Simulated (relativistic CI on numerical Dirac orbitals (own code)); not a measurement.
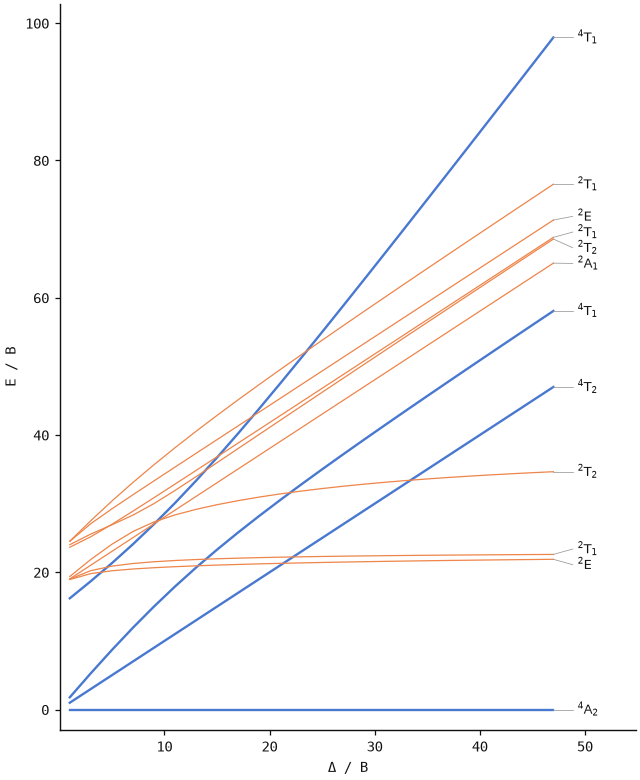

Energies of the terms of d³ in an octahedral field as Δ is swept, with B = 470 cm⁻¹, C = 2,200 cm⁻¹. Parametric ligand-field model of a d shell (Racah B and C, crystal field, no spin-orbit coupling), computed by exact diagonalisation. Parity subscripts are left off.

**Describe the ground state along the sweep.**

The ground term is ⁴A₂ over the whole range. At Δ/B = 19.0 the lowest spin-allowed transitions from ⁴A₂ go to ⁴T₂ at 8,930 cm⁻¹ (1120 nm), ⁴T₁ at 13,200 cm⁻¹ (755 nm) and ⁴T₁ at 20,600 cm⁻¹ (486 nm).
